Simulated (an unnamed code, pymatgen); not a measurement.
## What cell gives these lines?

A single-phase powder gives the lines below with Cu Kα1 X-rays, λ = 1.54056 Å. Its formula is Co2P2Ru. Its calculated density is 7.85 g/cm³.

The pattern is calculated, not measured: kinematic powder X-ray diffraction, neutral independent atoms without anomalous dispersion, Lorentz-polarisation factor of an unpolarised beam without monochromator (pymatgen; isotropic B of 1.3 Å² (Ru), 1.58 Å² (Co) and 1.41 Å² (P)). Listed are lines of intensity 1 or more between 0° and 80°.

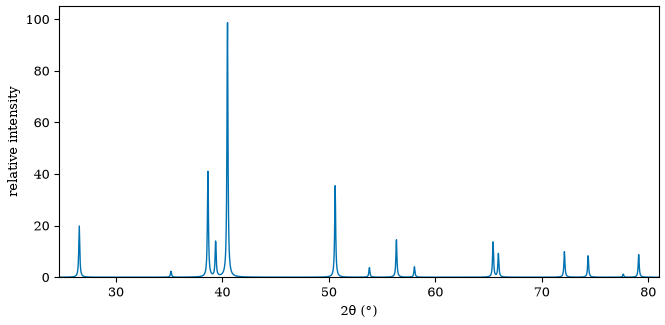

| 2θ (°) | I |
| --- | --- |
| 26.554 | 19.9 |
| 35.175 | 2.4 |
| 38.642 | 41.2 |
| 39.369 | 14.2 |
| 40.477 | 100.0 |
| 50.595 | 35.5 |
| 53.809 | 3.8 |
| 56.348 | 14.6 |
| 58.041 | 4.0 |
| 65.427 | 13.6 |
| 65.928 | 9.1 |
| 72.132 | 9.9 |
| 74.360 | 8.6 |
| 77.657 | 1.2 |
| 79.109 | 8.8 |

Q: What are the crystal system, the lattice parameters and the possible space groups?

A cell with tetragonal axes accounts for every line: 1/d² = (h² + k²)/a² + l²/c². Least squares over the listed lines gives 1/a² = 0.076939 and 1/c² = 0.011951 Å⁻².

| 2θ (°) | 1/d² obs | hkl | 1/d² calc |
| --- | --- | --- | --- |
| 26.554 | 0.08889 | 101 | 0.08889 |
| 35.175 | 0.15388 | 110 | 0.15388 |
| 38.642 | 0.18450 | 103 | 0.18450 |
| 39.369 | 0.19123 | 004 | 0.19122 |
| 40.477 | 0.20169 | 112 | 0.20168 |
| 50.595 | 0.30776 | 200 | 0.30776 |
| 53.809 | 0.34510 | 114 | 0.34510 |
| 56.348 | 0.37572 | 105 | 0.37573 |
| 58.041 | 0.39665 | 211 | 0.39665 |
| 65.427 | 0.49226 | 213 | 0.49226 |
| 65.928 | 0.49898 | 204 | 0.49898 |
| 72.132 | 0.58414 | 116 | 0.58413 |
| 74.360 | 0.61551 | 220 | 0.61551 |
| 77.657 | 0.66256 | 107 | 0.66256 |
| 79.109 | 0.68348 | 215 | 0.68348 |

Cell: a = 3.6052 Å, c = 9.1472 Å; volume 118.9 Å³.

All indices obey h+k+l=2n, so the lattice is body-centred (I). The space group sets no further condition on zones or rows. Absences alone leave I4, I-4, I4/m, I422, I4mm, I-4m2, I-42m and I4/mmm; intensities must choose among them. The listed lines don't settle it: they also obey conditions that the true group lacks (for one, 00l: l=4n), since the lines that break them are weak, overlapped or out of range. Groups such as I4_1 and I4_122, each with conditions of its own, can't be excluded from this list.

Z = ρV/(1.6605 M) = 7.85 × 118.9/(1.6605 × 280.88) = 2.00, so Z = 2.

The structure behind the pattern is Co2P2Ru in I4/mmm (no. 139):

| site | atom | x | y | z |
| --- | --- | --- | --- | --- |
| 2a | Ru | 0 | 0 | 0 |
| 4d | Co | 1/2 | 0 | 1/4 |
| 4e | P | 0 | 0 | 0.3834 |

A made-up structure: cell and coordinates come from a PBE relaxation of a made-up starting structure.

Run times and hardware (Co2P2Ru), all on 4 threads of Arm Neoverse V1, shared host:

| program | run | level | atoms | k-mesh | cutoff | wall time |
| --- | --- | --- | --- | --- | --- | --- |
| pymatgen | X-ray powder pattern | – | – | – | – | 1.6 s |
| unnamed code | cell relaxation | PBE, spin-polarised | 5 | 10×10×10 | 420 eV | 92 s |

[A formula made up here can match a known compound.]
